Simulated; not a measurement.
# C3H12OSi2: molecular dynamics, part 2 of 2

The plan is to follow the molecule's vibrations and see whether its bonds hold. The start is relaxed first. Runs: 250 steps of 0.5 fs under a Langevin thermostat at 100 K; 250 steps of 0.25 fs at constant energy, with velocities drawn for 400 K. SMILES of the start: C[Si](C)(C)O[SiH3].

RKS r2SCANh/STO-3G. The steps go on from the part before.

### 8 Run 2

250 steps of 0.25 fs at constant energy, with velocities drawn for 400 K, from the relaxed start. H is given a mass of 2.014 u.

File input.yaml:

```yaml
crystal:
  periodic: [false, false, false]
  atoms:
    - { symbol: Si, position_ang: [-0.003653, -0.116872, 0.014201] }
    - { symbol: O, position_ang: [0.139665, -0.408611, 1.672848] }
    - { symbol: Si, position_ang: [-1.263582, -0.375028, 2.615402] }
    - { symbol: H, position_ang: [-2.329885, -1.196658, 2.076847] }
    - { symbol: H, position_ang: [-0.895693, -0.879429, 3.916424] }
    - { symbol: H, position_ang: [-1.785128, 0.968667, 2.767841] }
    - { symbol: C, position_ang: [1.74804, 0.058502, -0.612821] }
    - { symbol: H, position_ang: [2.33917, -0.833608, -0.391624] }
    - { symbol: H, position_ang: [1.762599, 0.206435, -1.695669] }
    - { symbol: H, position_ang: [2.252926, 0.912305, -0.154211] }
    - { symbol: C, position_ang: [-0.968853, 1.44956, -0.356495] }
    - { symbol: H, position_ang: [-2.028281, 1.348232, -0.107495] }
    - { symbol: H, position_ang: [-0.577234, 2.306876, 0.197002] }
    - { symbol: H, position_ang: [-0.90472, 1.688572, -1.421246] }
    - { symbol: C, position_ang: [-0.839947, -1.551478, -0.859024] }
    - { symbol: H, position_ang: [-1.885172, -1.662757, -0.558668] }
    - { symbol: H, position_ang: [-0.823771, -1.39837, -1.941641] }
    - { symbol: H, position_ang: [-0.331681, -2.497141, -0.652069] }
basis:
  gaussian: { orbitals: STO-3G }
hamiltonian:
  xc: r2scanh
md:
  timestep: 0.25
  n_steps: 250
  ensemble: nve
  temperature: 400.0
  initial_velocities: maxwell_boltzmann
  seed: 526206
  masses: [{ species: H, mass: 2.014 }]
```

On the command line:

```
$ dft run input.yaml --threads 1 --pin off --max-ram 2048MiB --backend cpu --events-out ev --progress --plain --runs-dir out
```

What it wrote, shortened:

```text
Warning: RAYON_NUM_THREADS=1 ignored (pool sized by the plan → 1); use --threads N
[...]
Functional definition: r2SCANh
[...]
706 factors; integrals over basis functions are off by at most 1.6e-5 eV
[...]
mean field -20858.59967751 eV, -766.5393996819 hartree, gradient 2.0e-5 eV, S^2 0.000000; 0 other end points of the search recorded, 0 dependent functions left out
[...]
reference -20858.59968521 eV, -766.5393999648 hartree; 33, 33 occupied and 17, 17 virtual orbitals, 706 factors
md step     0: t =     0.00 fs  T =   400.0 K  F+E_penalty+E_count = -20858.59967751 eV  E_kin = 0.827264 eV  conserved = -20857.77241352 eV  (21 SCF iters)
[...]
md step    18: t =     4.50 fs  T =   185.2 K  F+E_penalty+E_count = -20858.15480231 eV  E_kin = 0.383093 eV  conserved = -20857.77170968 eV  (20 SCF iters)
[...]
md step    36: t =     9.00 fs  T =   149.2 K  F+E_penalty+E_count = -20858.08023005 eV  E_kin = 0.308517 eV  conserved = -20857.77171354 eV  (19 SCF iters)
[...]
md step    54: t =    13.50 fs  T =   265.7 K  F+E_penalty+E_count = -20858.32160023 eV  E_kin = 0.549437 eV  conserved = -20857.77216311 eV  (20 SCF iters)
[...]
md step    72: t =    18.00 fs  T =   237.8 K  F+E_penalty+E_count = -20858.26384379 eV  E_kin = 0.491851 eV  conserved = -20857.77199229 eV  (19 SCF iters)
md step    73: t =    18.25 fs  T =   240.2 K  F+E_penalty+E_count = -20858.26877142 eV  E_kin = 0.496738 eV  conserved = -20857.77203366 eV  (19 SCF iters)
```

### 9 The log goes on: dynamics from the start

Output, continued, shortened:

```text
md step    74: t =    18.50 fs  T =   241.6 K  F+E_penalty+E_count = -20858.27172807 eV  E_kin = 0.499662 eV  conserved = -20857.77206560 eV  (19 SCF iters)
[...]
md step    99: t =    24.75 fs  T =   242.4 K  F+E_penalty+E_count = -20858.27330767 eV  E_kin = 0.501297 eV  conserved = -20857.77201084 eV  (20 SCF iters)
[...]
md step   124: t =    31.00 fs  T =   140.0 K  F+E_penalty+E_count = -20858.06135039 eV  E_kin = 0.289511 eV  conserved = -20857.77183945 eV  (20 SCF iters)
[...]
md step   149: t =    37.25 fs  T =   187.4 K  F+E_penalty+E_count = -20858.15949296 eV  E_kin = 0.387572 eV  conserved = -20857.77192137 eV  (20 SCF iters)
[...]
md step   173: t =    43.25 fs  T =   233.2 K  F+E_penalty+E_count = -20858.25439181 eV  E_kin = 0.482348 eV  conserved = -20857.77204365 eV  (20 SCF iters)
md step   174: t =    43.50 fs  T =   229.0 K  F+E_penalty+E_count = -20858.24573581 eV  E_kin = 0.473678 eV  conserved = -20857.77205731 eV  (20 SCF iters)
```

### 10 The output, continued: dynamics from the start

The log, continued, shortened:

```text
md step   175: t =    43.75 fs  T =   223.7 K  F+E_penalty+E_count = -20858.23478754 eV  E_kin = 0.462721 eV  conserved = -20857.77206640 eV  (20 SCF iters)
[...]
md step   194: t =    48.50 fs  T =   105.1 K  F+E_penalty+E_count = -20857.98915752 eV  E_kin = 0.217401 eV  conserved = -20857.77175669 eV  (20 SCF iters)
[...]
md step   213: t =    53.25 fs  T =   186.8 K  F+E_penalty+E_count = -20858.15822420 eV  E_kin = 0.386341 eV  conserved = -20857.77188306 eV  (19 SCF iters)
[...]
md step   232: t =    58.00 fs  T =   191.0 K  F+E_penalty+E_count = -20858.16696336 eV  E_kin = 0.394983 eV  conserved = -20857.77198051 eV  (20 SCF iters)
[...]
md step   249: t =    62.25 fs  T =   204.5 K  F+E_penalty+E_count = -20858.19504509 eV  E_kin = 0.422985 eV  conserved = -20857.77206039 eV  (20 SCF iters)
[...]
Atom 8 at     1.552694     0.306491    -1.817458 Å, force     0.197973    -0.043052     0.395049 eV/Å
Atom 9 at     2.359324     0.861368    -0.317697 Å, force    -0.844042    -0.299896    -0.244716 eV/Å
Atom 10 at    -0.938790     1.452509    -0.165483 Å, force     0.008143     1.614239    -0.625502 eV/Å
Atom 11 at    -1.980068     1.424021     0.103116 Å, force    -0.766427    -0.554857     0.059186 eV/Å
Atom 12 at    -0.553379     2.277713     0.453110 Å, force     0.366153    -0.395254    -0.140500 eV/Å
Atom 13 at    -0.909754     1.824036    -1.199897 Å, force     0.104781    -0.208642     0.146325 eV/Å
Atom 14 at    -0.769859    -1.599037    -0.794765 Å, force    -2.098768    -0.331303    -0.923394 eV/Å
Atom 15 at    -1.872485    -1.682384    -0.738544 Å, force     0.283037     0.850605     0.299999 eV/Å
Atom 16 at    -0.609542    -1.666884    -1.883132 Å, force     0.616422     0.113012     0.429864 eV/Å
Atom 17 at    -0.503163    -2.541495    -0.344193 Å, force     1.021085    -0.465666     0.188942 eV/Å
Dipole moment:    -0.132299     0.085548    -0.191934 e Å
```

It took 11 min on 1 thread of AMD EPYC 9R45 (Zen 5), shared host; peak memory 0.18 GiB.

### 11 What the atoms did

The trajectory, every 10 steps (energies from step 0):

```
time (fs)  T (K)  potential energy change (meV/atom)  total energy change (meV/atom)
      0.0    400                                 0.0                            0.00
      2.5    260                                16.2                            0.04
      5.0    188                                24.4                            0.03
      7.5    182                                25.0                            0.02
     10.0    150                                28.7                            0.04
     12.5    247                                17.6                            0.02
     15.0    244                                18.0                            0.03
     17.5    232                                19.4                            0.03
     20.0    222                                20.4                            0.02
     22.5    172                                26.2                            0.04
     25.0    252                                17.1                            0.02
     27.5    244                                17.9                            0.02
     30.0    149                                28.9                            0.04
     32.5    142                                29.7                            0.03
     35.0    152                                28.5                            0.03
     37.5    192                                23.9                            0.03
     40.0    232                                19.3                            0.02
     42.5    240                                18.4                            0.02
     45.0    180                                25.3                            0.02
     47.5     94                                35.2                            0.04
     50.0    151                                28.7                            0.02
     52.5    184                                24.8                            0.03
     55.0    203                                22.7                            0.03
     57.5    202                                22.8                            0.02
     60.0    157                                27.9                            0.04
     62.5    209                                21.9                            0.02
```

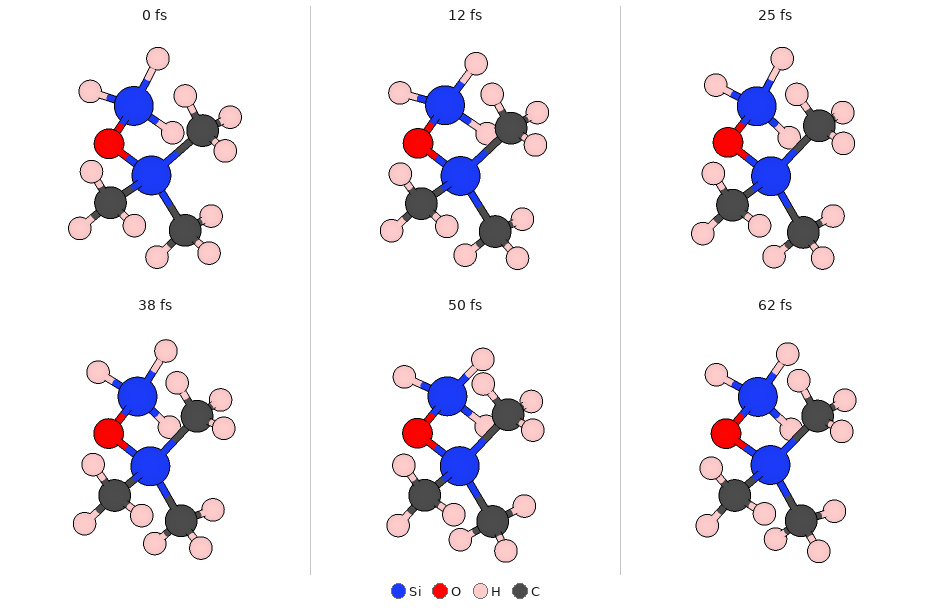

The system at six times, viewed from a free direction. Sticks join atoms within a bonding distance in each frame.

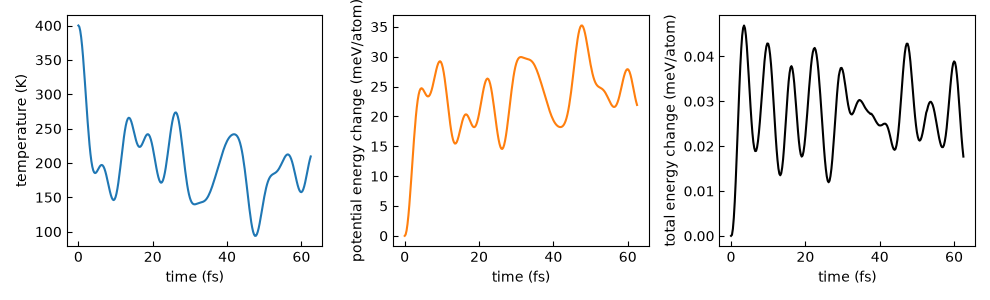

Time series of the run, each on its own scale.

### 12 Positions and forces

Extended XYZ, with forces in eV/Å:

```xyz
18
time_fs=10.5 T=162 dE=0.4920
Si    0.011   -0.139    0.024   -0.464    0.967   -0.753
O     0.166   -0.396    1.679   -0.702   -0.136    0.632
Si   -1.285   -0.354    2.610   -0.335   -1.109   -1.792
H    -2.402   -1.157    2.005    1.125    0.136    0.611
H    -0.845   -0.890    3.872   -0.353    0.251    0.296
H    -1.933    0.927    2.582    0.337    0.570    0.599
C     1.751    0.066   -0.655    0.579    1.761   -0.127
H     2.337   -0.812   -0.460    0.416   -0.887    0.043
H     1.735    0.218   -1.759   -0.002   -0.058    0.848
H     2.355    0.919   -0.195   -1.278   -1.101   -0.686
C    -0.970    1.450   -0.287    1.183    0.187   -0.179
H    -1.985    1.434   -0.007   -1.808   -0.690    0.453
H    -0.591    2.293    0.271    0.711    0.299    0.390
H    -0.967    1.780   -1.316    0.234   -0.185   -0.671
C    -0.828   -1.569   -0.869   -1.716   -0.790   -0.510
H    -1.913   -1.758   -0.620    1.154    0.851   -0.018
H    -0.819   -1.520   -1.990    0.429    0.150    1.128
H    -0.368   -2.506   -0.559    0.492   -0.215   -0.263
18
time_fs=20.8 T=200 dE=0.4146
Si    0.012   -0.135    0.011   -0.190   -0.114    0.186
O     0.156   -0.392    1.710    0.197    0.000   -0.984
Si   -1.301   -0.348    2.565    0.921    1.530    1.253
H    -2.250   -1.228    2.058   -1.236   -0.973   -0.655
H    -0.959   -0.778    3.911   -0.120    0.119   -0.203
H    -1.896    1.010    2.643    0.306   -0.815   -0.067
C     1.760    0.053   -0.688   -0.899    2.089    0.020
H     2.326   -0.843   -0.558    0.824   -0.719    0.350
H     1.698    0.246   -1.770   -0.025   -0.090    0.212
H     2.273    0.951   -0.243   -0.344   -1.297   -0.333
C    -0.980    1.487   -0.217    1.380   -1.331   -0.692
H    -2.008    1.309    0.095   -0.105    0.574    0.108
H    -0.443    2.241    0.378   -0.751    0.106   -0.174
H    -0.947    1.756   -1.286   -0.203    0.187    0.500
C    -0.835   -1.632   -0.860    0.377    2.129    0.067
H    -1.915   -1.604   -0.593    0.859   -0.750   -0.489
H    -0.661   -1.541   -1.946   -0.611    0.153    0.335
H    -0.293   -2.521   -0.580   -0.378   -0.798    0.565
18
time_fs=31.2 T=140 dE=0.5388
Si    0.010   -0.134    0.005    0.802   -0.826    1.154
O     0.153   -0.388    1.692    0.297   -0.077   -0.317
Si   -1.308   -0.334    2.538   -0.451   -1.973    0.237
H    -2.262   -1.398    2.027    0.634    1.420    0.361
H    -1.105   -0.639    3.928    0.486   -0.432    0.086
H    -1.818    0.975    2.679   -0.776    0.866   -0.552
C     1.718    0.051   -0.724    0.053   -0.449    0.710
H     2.373   -0.811   -0.585   -0.339   -0.330   -0.084
H     1.651    0.258   -1.778    0.024    0.158   -0.701
H     2.244    0.856   -0.248    0.291    0.894    0.205
C    -0.929    1.434   -0.171   -2.045    2.186   -0.246
H    -1.995    1.369    0.203    1.227   -0.262   -0.671
H    -0.511    2.264    0.452    0.101   -0.820   -0.574
H    -0.993    1.829   -1.214    0.143   -0.435    0.791
C    -0.770   -1.604   -0.820   -0.958   -0.325    0.115
H    -1.833   -1.688   -0.674   -0.878    0.505    0.360
H    -0.679   -1.506   -1.888    0.525   -0.252   -0.746
H    -0.439   -2.589   -0.490    0.863    0.152   -0.129
18
time_fs=41.8 T=242 dE=0.3279
Si    0.026   -0.151    0.031   -0.529    0.797   -1.121
O     0.167   -0.391    1.663   -0.327   -0.391    1.807
Si   -1.315   -0.340    2.535    0.626    1.206   -0.093
H    -2.275   -1.242    2.004   -0.454   -0.583   -0.222
H    -1.052   -0.663    3.919    0.110   -0.035   -0.109
H    -1.948    0.998    2.469    0.423   -0.728    0.226
C     1.698    0.067   -0.738    0.281   -2.599   -0.084
H     2.306   -0.881   -0.629   -0.636    1.335   -0.099
H     1.620    0.274   -1.798   -0.136    0.067   -0.388
H     2.218    0.868   -0.289    1.032    1.194    0.727
C    -0.938    1.453   -0.151   -0.915   -0.316    0.244
H    -1.984    1.325    0.213    0.849    0.252   -0.332
H    -0.451    2.207    0.471   -0.128    0.136    0.058
H    -0.999    1.852   -1.158    0.111   -0.034   -0.385
C    -0.789   -1.595   -0.810    1.516   -1.103    0.382
H    -1.850   -1.617   -0.670   -0.932   -0.233    0.077
H    -0.563   -1.579   -1.868   -0.155    0.138   -0.493
H    -0.330   -2.549   -0.435   -0.736    0.896   -0.194
18
time_fs=52.0 T=182 dE=0.4506
Si    0.026   -0.143    0.031   -0.737    0.714    0.227
O     0.167   -0.414    1.718    0.364   -0.060   -0.865
Si   -1.309   -0.333    2.526   -0.467   -0.628   -0.164
H    -2.333   -1.208    1.973    0.358   -0.382    0.234
H    -0.947   -0.711    3.877   -0.420    0.276    0.035
H    -1.994    0.916    2.337    0.243    0.535    0.674
C     1.704    0.076   -0.742    0.411   -1.444   -0.514
H     2.279   -0.894   -0.669   -0.463    1.349   -0.077
H     1.557    0.286   -1.819    0.195   -0.064    0.494
H     2.286    0.889   -0.313    0.160    0.020    0.122
C    -0.956    1.476   -0.151    0.985   -2.174    0.226
H    -1.959    1.334    0.182   -0.958    0.161    0.200
H    -0.454    2.175    0.472    0.278    1.187    0.670
H    -0.953    1.816   -1.152   -0.040    0.610   -1.430
C    -0.803   -1.609   -0.820    1.372   -0.073    0.656
H    -1.883   -1.604   -0.670    0.023   -0.328   -0.201
H    -0.526   -1.621   -1.885   -0.430   -0.047    0.266
H    -0.323   -2.497   -0.341   -0.874    0.349   -0.553
18
time_fs=62.5 T=209 dE=0.3944
Si    0.010   -0.118    0.037    0.990   -0.749    0.977
O     0.185   -0.442    1.734    0.001    0.291   -1.311
Si   -1.314   -0.338    2.514   -0.548   -1.220    0.374
H    -2.287   -1.365    2.019    0.614    0.929    0.281
H    -1.010   -0.652    3.881   -0.076   -0.051    0.246
H    -1.909    0.974    2.497   -0.158    0.093   -0.119
C     1.707    0.068   -0.750    0.287    1.234   -0.053
H     2.320   -0.819   -0.707    0.003   -0.806    0.019
H     1.553    0.306   -1.817    0.198   -0.043    0.395
H     2.359    0.861   -0.318   -0.844   -0.300   -0.245
C    -0.939    1.452   -0.166    0.008    1.614   -0.625
H    -1.980    1.424    0.103   -0.766   -0.555    0.059
H    -0.553    2.278    0.453    0.366   -0.395   -0.141
H    -0.910    1.824   -1.200    0.105   -0.209    0.146
C    -0.770   -1.599   -0.795   -2.099   -0.331   -0.923
H    -1.873   -1.682   -0.739    0.283    0.851    0.300
H    -0.610   -1.667   -1.883    0.616    0.113    0.430
H    -0.503   -2.542   -0.344    1.021   -0.466    0.189
```

On run 2: The temperature starts at 400 K and averages 178 K in the second half, where it ranges from 94 to 242 K. About half is expected from a start at a minimum: kinetic energy passes into potential energy until both shares match. The total energy strays from its start by at most 0.05 meV/atom, 0.2 % of the mean kinetic energy, so a step of 0.25 fs is short enough over this time. The bonds all hold.

### 13 Summary of results

The summary covers parts 1 to 2.

```
                                 quantity                                    value
                  relaxation of the start                 17 moves, 0.337 eV lower
                            run 1: length                      250 steps of 0.5 fs
  run 1: temperature, first and last step                              94 and 81 K
          run 1: temperature, second half              mean 97 K, from 60 to 137 K
     run 1: potential energy, second half  +12 meV/atom from this run's first step
            run 1: bonds formed or broken                                        0
                            run 2: length                     250 steps of 0.25 fs
  run 2: temperature, first and last step                            400 and 209 K
          run 2: temperature, second half             mean 178 K, from 94 to 242 K
     run 2: potential energy, second half  +25 meV/atom from this run's first step
run 2: largest change of the total energy                            0.05 meV/atom
            run 2: bonds formed or broken                                        0
```

Mean temperatures of the second halves: 97 K, 178 K. No bond formed or broke in any run. A run of 62 fs with 18 atoms shows the motion but fixes no equilibrium value. The nuclei move classically, without zero-point motion, which matters most for hydrogen. The basis is very small, so the numbers are rough.
